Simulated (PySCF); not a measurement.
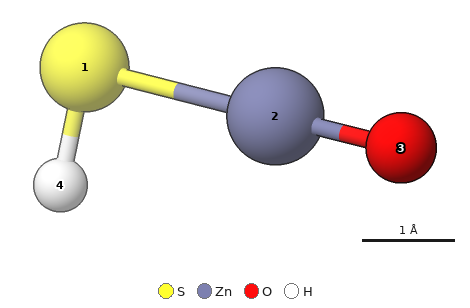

**Figure 1.** The structure as given in the input (ball-and-stick view, seen at a tilt; atoms are numbered from 1 in the order of the input). Sticks mark near contacts.

## ZnHSO (charge −1): geometry relaxation

- system: ZnHSO, charge −1, SMILES [O-][Zn][SH]
- method: PBE0-D3(BJ)/def2-SVP geometry optimisation, gas phase (PySCF 2.14.0)

### Input
```
{"job": {"xc": "PBE0", "basis": "def2-SVP", "d3": "d3bj", "grid": 2, "kind": "geom", "shake": 0.01}, "charge": -1, "multiplicity": 1}
S     -1.221245     0.028310    -1.117066
Zn     0.263277     0.152397     0.845031
O      1.233981     0.227965     2.148192
H     -0.248251    -0.438816    -1.886311
```

The first line tells a small driver script what to run in PySCF; the rest is the geometry in Å.

Run on 1 CPU thread, shared host.

Launched with:
```bash
OMP_NUM_THREADS=1 python <driver script> task.json out
```

### Log
```
step   0  E = -2252.50376828  max force = 0.054539
step   1  E = -2252.50933071  max force = 0.023537
step   2  E = -2252.51071897  max force = 0.008630
step   3  E = -2252.51112257  max force = 0.003921
step   4  E = -2252.51118282  max force = 0.002223
step   5  E = -2252.51123391  max force = 0.000220
step   6  E = -2252.51123606  max force = 0.000296
optimisation converged
```

### Trajectory as extended XYZ (Å, eV, eV/Å), 7 frames, from step=0 to step=6
```
4
Properties=species:S:1:pos:R:3:forces:R:3 step=0 energy=-61293.74955
S    -1.2212    0.0283   -1.1171    0.1245   0.3309   1.3111
Zn    0.2633    0.1524    0.8450   -2.1452  -0.1603  -2.8045
O     1.2340    0.2280    2.1482    1.4592   0.0932   1.9327
H    -0.2482   -0.4388   -1.8863    0.5616  -0.2639  -0.4392
4
Properties=species:S:1:pos:R:3:forces:R:3 step=1 energy=-61293.90091
S    -1.1447    0.1842   -1.0754    0.0094  -0.1295  -0.1597
Zn    0.1408    0.0109    0.7741    0.9312   0.2654   1.2103
O     1.1940    0.0915    2.1562   -0.8508  -0.1833  -1.0697
H    -0.1622   -0.3167   -1.8650   -0.0898   0.0473   0.0191
4
Properties=species:S:1:pos:R:3:forces:R:3 step=2 energy=-61293.93869
S    -1.1408    0.1765   -1.0769    0.0156  -0.0814   0.0120
Zn    0.1536    0.0295    0.7880    0.3646   0.1821   0.4438
O     1.1800    0.0781    2.1537   -0.3693  -0.1120  -0.4429
H    -0.1650   -0.3143   -1.8750   -0.0108   0.0113  -0.0129
4
Properties=species:S:1:pos:R:3:forces:R:3 step=3 energy=-61293.94967
S    -1.1334    0.1666   -1.0740    0.0013  -0.0413   0.0340
Zn    0.1616    0.0570    0.7936   -0.1184   0.0906  -0.2016
O     1.1581    0.0570    2.1503    0.1026  -0.0478   0.1771
H    -0.1586   -0.3108   -1.8801    0.0145  -0.0015  -0.0094
4
Properties=species:S:1:pos:R:3:forces:R:3 step=4 energy=-61293.95131
S    -1.1317    0.1618   -1.0758   -0.0027  -0.0328   0.0155
Zn    0.1611    0.0666    0.7916   -0.0615   0.0656  -0.1143
O     1.1525    0.0533    2.1551    0.0540  -0.0319   0.1027
H    -0.1541   -0.3118   -1.8810    0.0102  -0.0009  -0.0039
4
Properties=species:S:1:pos:R:3:forces:R:3 step=5 energy=-61293.95270
S    -1.1268    0.1452   -1.0821   -0.0093  -0.0071  -0.0113
Zn    0.1601    0.0938    0.7874    0.0068  -0.0013   0.0086
O     1.1346    0.0495    2.1668   -0.0023   0.0111  -0.0003
H    -0.1401   -0.3187   -1.8822    0.0048  -0.0027   0.0031
4
Properties=species:S:1:pos:R:3:forces:R:3 step=6 energy=-61293.95276
S    -1.1265    0.1401   -1.0843   -0.0038  -0.0055  -0.0057
Zn    0.1594    0.0974    0.7871    0.0087  -0.0044   0.0152
O     1.1319    0.0560    2.1684   -0.0087   0.0124  -0.0121
H    -0.1371   -0.3237   -1.8812    0.0038  -0.0026   0.0025
```

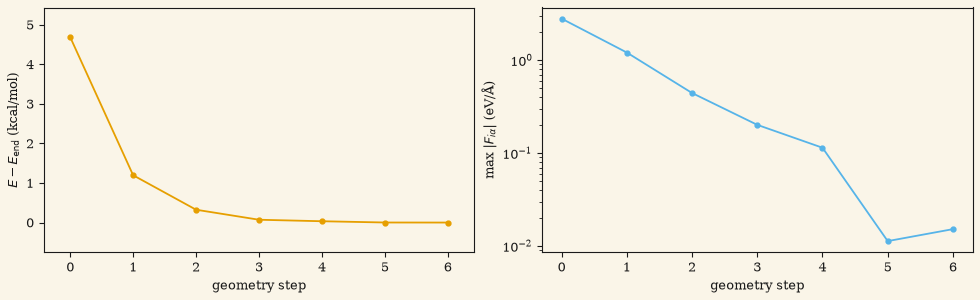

**Figure 2.** Progress of the relaxation, step by step (steps are counted from 0).

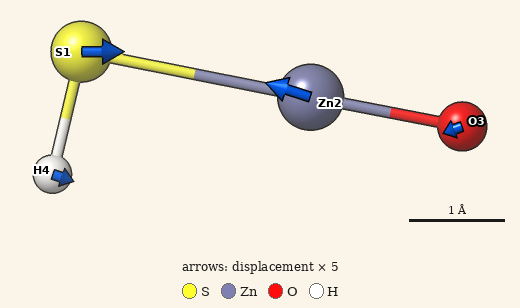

**Figure 3.** The starting structure with the displacements as blue arrows, magnified 5 times (ball-and-stick view, seen on its broad side). The two geometries are laid on each other by the best rigid fit. The atom that moves furthest after the best rigid fit is Zn2 (0.10 Å). By element the largest moves are Zn 0.10 Å, S 0.09 Å, H 0.05 Å, O 0.05 Å. Among the contacts that change: S1–Zn2 2.464 → 2.271 Å, Zn2–O3 1.627 → 1.690 Å, S1–H4 1.325 → 1.352 Å. The energy falls by 4.69 kcal/mol in 6 geometry steps. The largest force component goes from 2.8 to 0.015 eV/Å. (Atoms are counted from 1 in the order of the input.)

### Summary

| quantity | value |
| --- | --- |
| outcome | converged |
| total energy | −2252.511236 hartree |
| point group | Cs |
| wall time | 11 s |
| peak memory | 0.34 GiB |

Hardware used: one thread of Arm Neoverse V2. The machine was shared with other jobs.
